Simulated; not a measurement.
CW (charge −1): single-point calculation

- system: CW, charge −1, multiplicity 4
- method: UKS r2SCAN-D4/def2-TZVPPD

The geometry comes from this level: PBE0-D4/def2-TZVPPD.

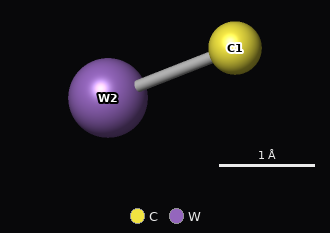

**Figure 1.** The input geometry (ball-and-stick view, seen at an oblique angle; atoms are numbered from 1 in the order of the input). Sticks mark near contacts.

Summary

```json
{"quantity": "outcome", "value": "converged"}
{"quantity": "total energy", "value": "−2858.7131 eV"}
{"quantity": "mean-field energy", "value": "−2858.7043 eV"}
{"quantity": "⟨S²⟩", "value": "3.882"}
{"quantity": "SCF solution under orbital rotations", "value": "stable"}
{"quantity": "hardware", "value": "2 threads of Arm Neoverse V1, 112 GiB of memory available, shared host"}
{"quantity": "wall time", "value": "25 s (CPU time 49 s)"}
{"quantity": "peak memory", "value": "0.23 GiB"}
```

The input
```yaml
crystal:
  periodic: [false, false, false]
  atoms:
    - { symbol: C, position_ang: [0.0, 0.0, 0.07646802] }
    - { symbol: W, position_ang: [0.0, 0.0, 1.81825198] }
magnetization:
  spin_polarized: true
  initial_magnetization: 3
total_charge: -1
basis:
  gaussian: { orbitals: def2-TZVPPD.json }
hamiltonian:
  xc: r2scan
  dispersion: d4
```

Launch command:
```bash
dft run input.yaml --threads 2 --pin off --max-ram 5120MiB --backend cpu --events-out ev --progress --plain --runs-dir out
```

What the program printed
```
Engine: dft, aarch64-unknown-linux-gnu
Functional definition: r2SCAN
  parameter k0 = 0.174
  parameter k1 = 0.065
  parameter a1 = 4.9479
  exchange = r2scan_x(k0 = k0, k1 = k1, a1 = a1)
  correlation = r2scan_c
520 factors; their error is unknown
mean field evaluation 1: about -2850.9284 eV, gradient 4.0e1 eV
mean field evaluation 2: about -2747.6948 eV, gradient 1.2e2 eV
mean field evaluation 4: about -2858.5455 eV, gradient 4.6e0 eV
mean field evaluation 8: about -2858.7014 eV, gradient 2.4e-1 eV
mean field evaluation 16: about -2858.7042 eV, gradient 2.0e-3 eV
mean field evaluation 32: about -2856.2088 eV, gradient 1.4e1 eV
mean field evaluation 64: about -2857.3820 eV, gradient 2.7e-1 eV
mean field -2858.70424361 eV, -105.0554432533 hartree, gradient 1.2e-5 eV, S^2 3.881669; 10 other end points of the search recorded, 0 dependent functions left out
reference -2858.70427336 eV, -105.0554443467 hartree; 12, 9 occupied and 84, 87 virtual orbitals, 520 factors
Total energy: -2858.71311852 eV, -105.0557694002 hartree
```
